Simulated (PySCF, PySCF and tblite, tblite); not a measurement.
# 1,2-dimethoxyethane (C4H10O2): conformers and averaged spectra, part 2 of 4

PySCF and tblite. Atoms count from 0.

## Step 5: GFN2-xTB relaxation, conformer 7

What the job is given:

```
{"job": {"xc": "GFN2-xTB", "basis": "xTB", "kind": "relax"}, "charge": 0, "multiplicity": 1}
C      2.135800    -0.439000     0.714500
O      0.930400     0.160100     1.201000
C      0.322100     1.047800     0.291300
C     -0.198500     0.393700    -1.006800
O     -1.008000    -0.773700    -0.777100
C     -2.232700    -0.499200    -0.115500
H      1.903700    -1.153900    -0.079200
H      2.825200     0.333100     0.353300
H      2.612800    -0.977300     1.538400
H      1.004000     1.861900     0.047900
H     -0.529800     1.505200     0.820800
H      0.649800     0.054300    -1.601300
H     -0.758400     1.112700    -1.594200
H     -2.772800     0.303500    -0.616600
H     -2.048800    -0.231000     0.935500
H     -2.842300    -1.403500    -0.123500
```

What it wrote:

```text
step      E/eV     max force
  0    -592.33636    1.055
  1    -592.36684    0.309
  2    -592.37615    0.291
  3    -592.38927    0.387
  4    -592.39925    0.338
  5    -592.40344    0.119
  6    -592.40468    0.074
  7    -592.40526    0.057
  8    -592.40559    0.045
  9    -592.40577    0.029
 10    -592.40577    0.029
 11    -592.40586    0.026
 12    -592.40614    0.033
 13    -592.40626    0.040
 14    -592.40672    0.050
 15    -592.40711    0.046
 16    -592.40751    0.039
 17    -592.40776    0.037
 18    -592.40795    0.034
 19    -592.40810    0.027
 20    -592.40824    0.029
 21    -592.40835    0.022
 22    -592.40841    0.015
 23    -592.40844    0.013
 24    -592.40847    0.015
 25    -592.40850    0.014
 26    -592.40854    0.020
 27    -592.40860    0.022
 28    -592.40866    0.017
 29    -592.40870    0.018
 30    -592.40874    0.018
 31    -592.40878    0.014
 32    -592.40881    0.012
 33    -592.40882    0.009
 34    -592.40884    0.010
 35    -592.40885    0.011
 36    -592.40887    0.012
 37    -592.40890    0.012
 38    -592.40893    0.015
 39    -592.40896    0.018
 40    -592.40901    0.020
 41    -592.40908    0.022
 42    -592.40915    0.019
 43    -592.40922    0.022
 44    -592.40931    0.029
 45    -592.40944    0.034
 46    -592.40967    0.045
 47    -592.41002    0.050
 48    -592.41032    0.042
 49    -592.41055    0.034
 50    -592.41079    0.031
 51    -592.41096    0.044
 52    -592.41115    0.044
 53    -592.41131    0.032
 54    -592.41142    0.019
 55    -592.41148    0.013
 56    -592.41150    0.013
 57    -592.41152    0.012
 58    -592.41154    0.009
 59    -592.41155    0.007
 60    -592.41156    0.007
 61    -592.41157    0.007
 62    -592.41158    0.006
 63    -592.41158    0.006
 64    -592.41158    0.004
```

The energy fell by 0.075 eV, and the atoms moved 0.13 Å (root mean square).

**GFN2-xTB relaxation, conformer 8**

What the job is given:

```
{"job": {"xc": "GFN2-xTB", "basis": "xTB", "kind": "relax"}, "charge": 0, "multiplicity": 1}
C     -2.309600    -0.081700     0.643300
O     -1.385800    -1.125900     0.462100
C     -0.617600    -1.040500    -0.737900
C      0.445000     0.064300    -0.723500
O      1.462200    -0.285900     0.237300
C      2.459500     0.719100     0.310500
H     -2.986800    -0.006000    -0.222400
H     -2.913200    -0.295300     1.534800
H     -1.806200     0.872000     0.809600
H     -1.314700    -0.887300    -1.579900
H     -0.144900    -2.011600    -0.876900
H      0.010500     1.022400    -0.444200
H      0.896400     0.136400    -1.698500
H      2.957500     0.854500    -0.659100
H      3.211500     0.407800     1.042800
H      2.028600     1.666800     0.664500
```

What it wrote:

```text
step      E/eV     max force
  0    -592.28611    1.419
  1    -592.32670    0.285
  2    -592.33515    0.248
  3    -592.34477    0.299
  4    -592.35215    0.261
  5    -592.35619    0.145
  6    -592.35797    0.109
  7    -592.35878    0.062
  8    -592.35923    0.049
  9    -592.35955    0.048
 10    -592.35980    0.043
 11    -592.36004    0.042
 12    -592.36033    0.042
 13    -592.36066    0.046
 14    -592.36101    0.050
 15    -592.36133    0.047
 16    -592.36159    0.043
 17    -592.36177    0.033
 18    -592.36177    0.033
 19    -592.36184    0.027
 20    -592.36193    0.024
 21    -592.36196    0.024
 22    -592.36204    0.017
 23    -592.36206    0.013
 24    -592.36209    0.012
 25    -592.36211    0.012
 26    -592.36214    0.015
 27    -592.36217    0.014
 28    -592.36220    0.014
 29    -592.36224    0.013
 30    -592.36229    0.015
 31    -592.36232    0.014
 32    -592.36233    0.009
 33    -592.36235    0.009
 34    -592.36236    0.011
 35    -592.36239    0.011
 36    -592.36241    0.013
 37    -592.36243    0.014
 38    -592.36245    0.012
 39    -592.36248    0.012
 40    -592.36250    0.011
 41    -592.36252    0.011
 42    -592.36253    0.010
 43    -592.36256    0.012
 44    -592.36258    0.014
 45    -592.36261    0.011
 46    -592.36262    0.012
 47    -592.36265    0.015
 48    -592.36268    0.018
 49    -592.36271    0.018
 50    -592.36274    0.014
 51    -592.36277    0.012
 52    -592.36279    0.014
 53    -592.36282    0.015
 54    -592.36285    0.014
 55    -592.36286    0.008
 56    -592.36288    0.007
 57    -592.36289    0.010
 58    -592.36290    0.010
 59    -592.36292    0.009
 60    -592.36294    0.011
 61    -592.36295    0.013
 62    -592.36297    0.010
 63    -592.36298    0.007
 64    -592.36298    0.005
 65    -592.36298    0.005
 66    -592.36299    0.005
 67    -592.36299    0.005
 68    -592.36299    0.007
 69    -592.36300    0.007
 70    -592.36301    0.006
 71    -592.36301    0.005
 72    -592.36302    0.004
```

The energy fell by 0.077 eV, and the atoms moved 0.06 Å (root mean square).

## Step 6: GFN2-xTB relaxation, conformer 9

What the job is given:

```
{"job": {"xc": "GFN2-xTB", "basis": "xTB", "kind": "relax"}, "charge": 0, "multiplicity": 1}
C      2.786600     0.518100    -0.028400
O      1.407200     0.529000    -0.427500
C      0.743600    -0.660800     0.027900
C     -0.750600    -0.546500    -0.333000
O     -1.404300     0.302900     0.624800
C     -2.771700     0.511900     0.274500
H      3.298100    -0.338000    -0.460900
H      3.252500     1.439000    -0.399700
H      2.869900     0.505200     1.064400
H      0.859200    -0.770100     1.111500
H      1.169600    -1.520500    -0.492600
H     -1.213900    -1.549300    -0.261200
H     -0.880400    -0.148800    -1.325500
H     -3.303500    -0.439200     0.260100
H     -2.851000     1.015900    -0.693500
H     -3.219000     1.160200     1.047800
```

What it wrote:

```text
step      E/eV     max force
  0    -592.28040    1.487
  1    -592.34529    0.310
  2    -592.35250    0.259
  3    -592.35928    0.204
  4    -592.36357    0.166
  5    -592.36659    0.128
  6    -592.36813    0.104
  7    -592.36917    0.083
  8    -592.36987    0.071
  9    -592.37036    0.052
 10    -592.37075    0.061
 11    -592.37120    0.068
 12    -592.37187    0.092
 13    -592.37286    0.095
 14    -592.37390    0.074
 15    -592.37461    0.056
 16    -592.37501    0.044
 17    -592.37530    0.046
 18    -592.37556    0.036
 19    -592.37556    0.036
 20    -592.37567    0.028
 21    -592.37582    0.030
 22    -592.37588    0.029
 23    -592.37606    0.027
 24    -592.37618    0.028
 25    -592.37628    0.028
 26    -592.37637    0.026
 27    -592.37646    0.029
 28    -592.37656    0.027
 29    -592.37668    0.027
 30    -592.37678    0.026
 31    -592.37686    0.023
 32    -592.37692    0.018
 33    -592.37698    0.023
 34    -592.37704    0.024
 35    -592.37710    0.020
 36    -592.37717    0.024
 37    -592.37727    0.025
 38    -592.37740    0.027
 39    -592.37751    0.022
 40    -592.37757    0.015
 41    -592.37761    0.015
 42    -592.37765    0.017
 43    -592.37769    0.019
 44    -592.37772    0.013
 45    -592.37773    0.009
 46    -592.37775    0.009
 47    -592.37777    0.014
 48    -592.37780    0.017
 49    -592.37784    0.018
 50    -592.37789    0.019
 51    -592.37794    0.017
 52    -592.37801    0.022
 53    -592.37810    0.022
 54    -592.37818    0.021
 55    -592.37825    0.019
 56    -592.37831    0.018
 57    -592.37838    0.018
 58    -592.37844    0.019
 59    -592.37848    0.020
 60    -592.37852    0.018
 61    -592.37855    0.014
 62    -592.37858    0.014
 63    -592.37863    0.013
 64    -592.37866    0.012
 65    -592.37868    0.009
 66    -592.37869    0.006
 67    -592.37870    0.007
 68    -592.37870    0.007
 69    -592.37871    0.007
 70    -592.37872    0.006
 71    -592.37873    0.007
 72    -592.37874    0.008
 73    -592.37876    0.007
 74    -592.37876    0.004
 75    -592.37876    0.002
```

Relaxing gained 0.098 eV and moved the atoms by 0.09 Å on average (rms).

## Step 7: Shieldings, conformer 1: KT3/pcSseg-1 in chloroform

What the job is given:

```
{"job": {"xc": "KT3", "basis": "pcSseg-1", "solvent": "chloroform", "kind": "nmr", "pop": true}, "charge": 0, "multiplicity": 1}
C      2.082462     1.112334    -0.208027
O      0.853147     0.654146     0.289129
C      0.658901    -0.728859     0.092237
C     -0.680419    -1.156128     0.704896
O     -1.781001    -0.985552    -0.149276
C     -2.167998     0.357404    -0.330396
H      2.158324     0.957529    -1.291980
H      2.130415     2.177041     0.011192
H      2.922882     0.600162     0.277683
H      1.474706    -1.290053     0.574347
H      0.662663    -0.969320    -0.981825
H     -0.824687    -0.598901     1.641316
H     -0.648519    -2.226853     0.919407
H     -2.443049     0.816848     0.626473
H     -3.034609     0.337734    -0.988617
H     -1.370815     0.951414    -0.784984
```

What it wrote:

```text
coarse grid: 12720 points
cycle   1  E = -313.1287793090  dE =  5.025e-01  |g| = 8.544e-01  |ddm| = 3.284e+00
cycle   2  E = -312.7612722275  dE =  3.675e-01  |g| = 1.595e+00  |ddm| = 2.659e+00
cycle   3  E = -313.2675471707  dE = -5.063e-01  |g| = 1.357e-01  |ddm| = 2.040e+00
cycle   4  E = -313.2707556912  dE = -3.209e-03  |g| = 5.875e-02  |ddm| = 1.265e-01
cycle   5  E = -313.2715799355  dE = -8.242e-04  |g| = 1.328e-02  |ddm| = 5.782e-02
cycle   6  E = -313.2716134032  dE = -3.347e-05  |g| = 4.576e-03  |ddm| = 1.192e-02
cycle   7  E = -313.2716170339  dE = -3.631e-06  |g| = 1.214e-03  |ddm| = 4.127e-03
final grid: 120968 points
cycle   8  E = -313.3427087076  dE = -1.682e-04  |g| = 2.398e-02  |ddm| = 4.617e-02
cycle   9  E = -313.3424470761  dE =  2.616e-04  |g| = 4.507e-02  |ddm| = 4.903e-02
cycle  10  E = -313.3428040738  dE = -3.570e-04  |g| = 1.381e-03  |ddm| = 3.360e-02
cycle  11  E = -313.3428044279  dE = -3.542e-07  |g| = 5.220e-04  |ddm| = 1.253e-03
cycle  12  E = -313.3428044968  dE = -6.891e-08  |g| = 8.242e-05  |ddm| = 5.656e-04
cycle  13  E = -313.3428044979  dE = -1.076e-09  |g| = 4.070e-05  |ddm| = 8.581e-05
cycle  14  E = -313.3428044982  dE = -3.274e-10  |g| = 9.071e-06  |ddm| = 3.828e-05
converged SCF energy = -313.3428044982

GIAO shielding tensors (ppm)
atom      isotropic    diamagn.    paramagn.     s11        s22        s33       span
  0 C      123.965     243.542    -119.578     93.227     96.394    182.274     89.047
  1 O      287.179     399.996    -112.817    255.197    293.983    312.357     57.160
  2 C      103.358     248.866    -145.508     75.381     90.905    143.787     68.406
  3 C      108.869     246.822    -137.952     84.913     95.439    146.256     61.343
  4 O      285.936     394.157    -108.221    235.158    292.264    330.387     95.229
  5 C      123.568     246.719    -123.151     92.959     99.217    178.527     85.568
  6 H       28.235      29.407      -1.172     24.458     26.259     33.987      9.528
  7 H       27.820      29.004      -1.183     24.119     25.375     33.967      9.849
  8 H       28.447      28.484      -0.037     24.736     26.413     34.192      9.455
  9 H       28.045      31.273      -3.228     24.580     27.553     32.003      7.422
 10 H       27.959      32.247      -4.288     25.164     27.338     31.374      6.210
 11 H       28.107      31.282      -3.175     23.829     28.691     31.802      7.974
 12 H       27.671      29.270      -1.600     22.857     27.618     32.537      9.679
 13 H       28.500      30.132      -1.632     25.039     26.764     33.697      8.659
 14 H       28.080      28.857      -0.777     24.465     25.904     33.870      9.405
 15 H       27.851      32.505      -4.654     23.250     28.115     32.189      8.939
```

Wall time 16 s (1 thread of Arm Neoverse V2, shared host); peak memory 0.82 GiB.

In short: HOMO -5.74 eV, LUMO 0.72 eV; dipole 1.81 D.

Orbitals, density, ELF and potential are computed afterwards from the orbital file.

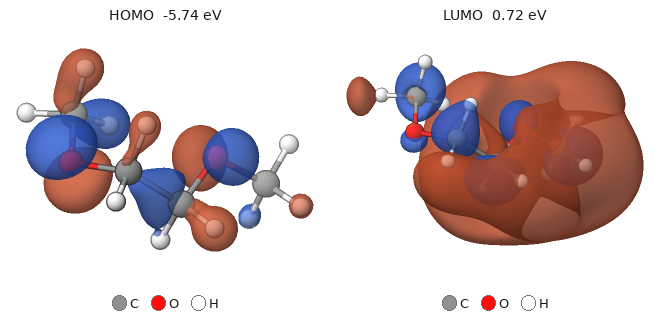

KT3/pcSseg-1 orbitals near the gap, drawn at the value that encloses 70 % of each; the two colours are the two signs.

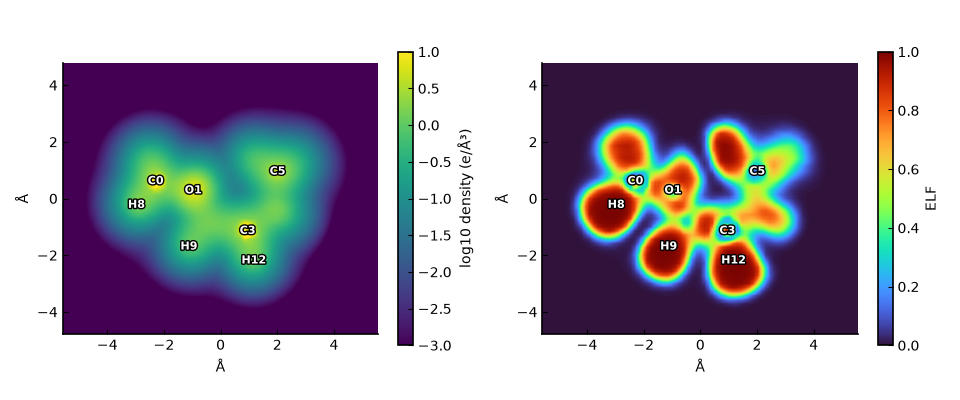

Density (left) and ELF (right) in a plane through or near 7 of the atoms.

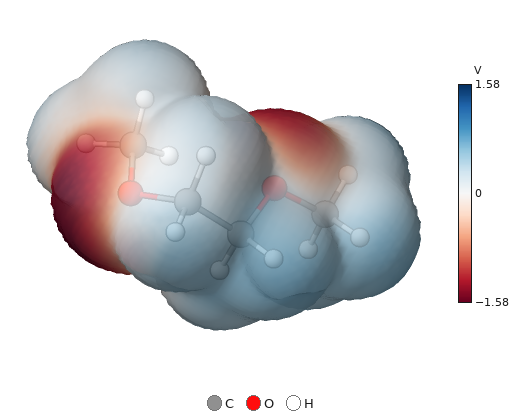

The potential that a unit positive charge feels on the 0.002 e/bohr³ surface, from -1.58 V near O4 to 0.73 V near H9.

## Step 8: Single-point energy, conformer 1: TPSS/def2-TZVP in chloroform

Changed since step 7:

```diff
@@ -1,2 +1,2 @@
-{"job": {"xc": "KT3", "basis": "pcSseg-1", "solvent": "chloroform", "kind": "nmr", "pop": true}, "charge": 0, "multiplicity": 1}
+{"job": {"xc": "TPSS", "basis": "def2-TZVP", "solvent": "chloroform", "kind": "sp"}, "charge": 0, "multiplicity": 1}
 C      2.082462     1.112334    -0.208027
```

What it wrote:

```text
coarse grid: 55800 points
cycle   1  E = -308.8926682755  dE =  4.435e-01  |g| = 8.578e-01  |ddm| = 2.711e+00
cycle   2  E = -308.5081450897  dE =  3.845e-01  |g| = 1.652e+00  |ddm| = 3.425e+00
cycle   3  E = -309.0226654716  dE = -5.145e-01  |g| = 1.551e-01  |ddm| = 2.841e+00
cycle   4  E = -309.0267045299  dE = -4.039e-03  |g| = 6.117e-02  |ddm| = 1.175e-01
cycle   5  E = -309.0275654409  dE = -8.609e-04  |g| = 1.578e-02  |ddm| = 5.998e-02
cycle   6  E = -309.0276160441  dE = -5.060e-05  |g| = 4.225e-03  |ddm| = 1.591e-02
cycle   7  E = -309.0276188174  dE = -2.773e-06  |g| = 1.483e-03  |ddm| = 4.198e-03
final grid: 120968 points
cycle   8  E = -309.0276633809  dE =  9.551e-07  |g| = 2.914e-03  |ddm| = 5.177e-03
cycle   9  E = -309.0276588988  dE =  4.482e-06  |g| = 5.894e-03  |ddm| = 6.652e-03
cycle  10  E = -309.0276648488  dE = -5.950e-06  |g| = 1.585e-04  |ddm| = 4.512e-03
cycle  11  E = -309.0276648547  dE = -5.885e-09  |g| = 2.395e-05  |ddm| = 1.547e-04
cycle  12  E = -309.0276648549  dE = -1.362e-10  |g| = 4.501e-06  |ddm| = 1.951e-05
converged SCF energy = -309.0276648549
```

It took 21 s on 1 thread of Arm Neoverse V2, shared host; peak memory 1.1 GiB.

Key values: HOMO -5.70 eV, LUMO 0.92 eV; dipole 1.78 D.

## Step 9: Shieldings, conformer 2: KT3/pcSseg-1 in chloroform

What the job is given:

```
{"job": {"xc": "KT3", "basis": "pcSseg-1", "solvent": "chloroform", "kind": "nmr", "pop": false}, "charge": 0, "multiplicity": 1}
C      2.660421    -0.390944    -0.637620
O      1.446024     0.241740    -0.949652
C      0.480322     0.109102     0.065570
C     -0.783693     0.848071    -0.390157
O     -1.772580     0.948752     0.602408
C     -2.457176    -0.249690     0.876357
H      3.108582     0.032215     0.270027
H      2.521987    -1.469700    -0.489826
H      3.324069    -0.222898    -1.483112
H      0.842095     0.550672     1.007364
H      0.267870    -0.956856     0.245338
H     -1.179996     0.358350    -1.291068
H     -0.509583     1.874702    -0.642776
H     -2.851305    -0.698715    -0.043149
H     -3.284652     0.016112     1.531741
H     -1.819984    -0.981970     1.384068
```

What it wrote:

```text
coarse grid: 12720 points
cycle   1  E = -313.1316205761  dE =  4.958e-01  |g| = 8.409e-01  |ddm| = 3.286e+00
cycle   2  E = -312.8214146871  dE =  3.102e-01  |g| = 1.503e+00  |ddm| = 2.462e+00
cycle   3  E = -313.2661027577  dE = -4.447e-01  |g| = 1.276e-01  |ddm| = 1.831e+00
cycle   4  E = -313.2688908270  dE = -2.788e-03  |g| = 5.657e-02  |ddm| = 1.191e-01
cycle   5  E = -313.2696812621  dE = -7.904e-04  |g| = 9.571e-03  |ddm| = 5.396e-02
cycle   6  E = -313.2696989585  dE = -1.770e-05  |g| = 3.039e-03  |ddm| = 8.201e-03
cycle   7  E = -313.2697005299  dE = -1.571e-06  |g| = 1.144e-03  |ddm| = 3.019e-03
final grid: 120968 points
cycle   8  E = -313.3411498964  dE = -1.851e-04  |g| = 2.228e-02  |ddm| = 4.816e-02
cycle   9  E = -313.3409437078  dE =  2.062e-04  |g| = 4.061e-02  |ddm| = 4.348e-02
cycle  10  E = -313.3412311588  dE = -2.875e-04  |g| = 1.456e-03  |ddm| = 2.966e-02
cycle  11  E = -313.3412315477  dE = -3.889e-07  |g| = 5.576e-04  |ddm| = 1.396e-03
cycle  12  E = -313.3412316278  dE = -8.013e-08  |g| = 8.859e-05  |ddm| = 6.266e-04
cycle  13  E = -313.3412316291  dE = -1.304e-09  |g| = 4.460e-05  |ddm| = 9.467e-05
cycle  14  E = -313.3412316295  dE = -3.701e-10  |g| = 9.043e-06  |ddm| = 3.727e-05
converged SCF energy = -313.3412316295

GIAO shielding tensors (ppm)
atom      isotropic    diamagn.    paramagn.     s11        s22        s33       span
  0 C      123.245     243.287    -120.042     91.646     95.752    182.336     90.689
  1 O      305.873     397.273     -91.400    285.937    294.144    337.537     51.600
  2 C      111.175     250.479    -139.304     78.816     94.695    160.014     81.198
  3 C      110.776     247.240    -136.464     80.491     91.462    160.374     79.883
  4 O      303.032     393.908     -90.876    273.415    297.183    338.499     65.084
  5 C      124.382     245.354    -120.972     89.118    103.027    181.002     91.884
  6 H       28.230      28.759      -0.528     24.757     25.946     33.989      9.232
  7 H       28.243      29.329      -1.086     24.769     26.034     33.925      9.155
  8 H       27.780      27.796      -0.016     24.102     25.306     33.933      9.830
  9 H       28.374      32.967      -4.593     25.567     28.123     31.431      5.864
 10 H       27.734      34.003      -6.269     24.102     27.441     31.657      7.554
 11 H       28.204      31.871      -3.667     24.550     29.075     30.987      6.438
 12 H       27.764      30.664      -2.901     23.596     28.186     31.509      7.913
 13 H       28.497      29.355      -0.858     25.269     26.392     33.831      8.562
 14 H       27.924      27.812       0.113     24.353     25.597     33.823      9.471
 15 H       28.014      31.101      -3.087     23.745     26.625     33.673      9.929
```

It took 10 s on 1 thread of Arm Neoverse V2, shared host; peak memory 0.85 GiB.

This run: HOMO -5.91 eV, LUMO 0.72 eV; dipole 2.16 D.

## Step 10: Single-point energy, conformer 2: TPSS/def2-TZVP in chloroform

Changed since step 9:

```diff
@@ -1,2 +1,2 @@
-{"job": {"xc": "KT3", "basis": "pcSseg-1", "solvent": "chloroform", "kind": "nmr", "pop": false}, "charge": 0, "multiplicity": 1}
+{"job": {"xc": "TPSS", "basis": "def2-TZVP", "solvent": "chloroform", "kind": "sp"}, "charge": 0, "multiplicity": 1}
 C      2.660421    -0.390944    -0.637620
```

What it wrote:

```text
coarse grid: 55800 points
cycle   1  E = -308.8967989077  dE =  4.372e-01  |g| = 8.432e-01  |ddm| = 2.708e+00
cycle   2  E = -308.5642762208  dE =  3.325e-01  |g| = 1.567e+00  |ddm| = 2.985e+00
cycle   3  E = -309.0226174936  dE = -4.583e-01  |g| = 1.481e-01  |ddm| = 2.394e+00
cycle   4  E = -309.0261663038  dE = -3.549e-03  |g| = 6.044e-02  |ddm| = 1.120e-01
cycle   5  E = -309.0270305646  dE = -8.643e-04  |g| = 1.295e-02  |ddm| = 5.714e-02
cycle   6  E = -309.0270626551  dE = -3.209e-05  |g| = 4.178e-03  |ddm| = 1.211e-02
cycle   7  E = -309.0270655478  dE = -2.893e-06  |g| = 1.326e-03  |ddm| = 4.289e-03
final grid: 120968 points
cycle   8  E = -309.0271625303  dE =  7.025e-07  |g| = 2.607e-03  |ddm| = 5.921e-03
cycle   9  E = -309.0271588370  dE =  3.693e-06  |g| = 5.325e-03  |ddm| = 5.836e-03
cycle  10  E = -309.0271636964  dE = -4.859e-06  |g| = 1.390e-04  |ddm| = 3.978e-03
cycle  11  E = -309.0271637008  dE = -4.380e-09  |g| = 2.709e-05  |ddm| = 1.246e-04
cycle  12  E = -309.0271637009  dE = -1.435e-10  |g| = 8.450e-06  |ddm| = 1.811e-05
converged SCF energy = -309.0271637009
```

It took 22 s on 1 thread of Arm Neoverse V2, shared host; peak memory 1 GiB.

This run: HOMO -5.88 eV, LUMO 0.94 eV; dipole 2.10 D.

[end of part 2 of 4]
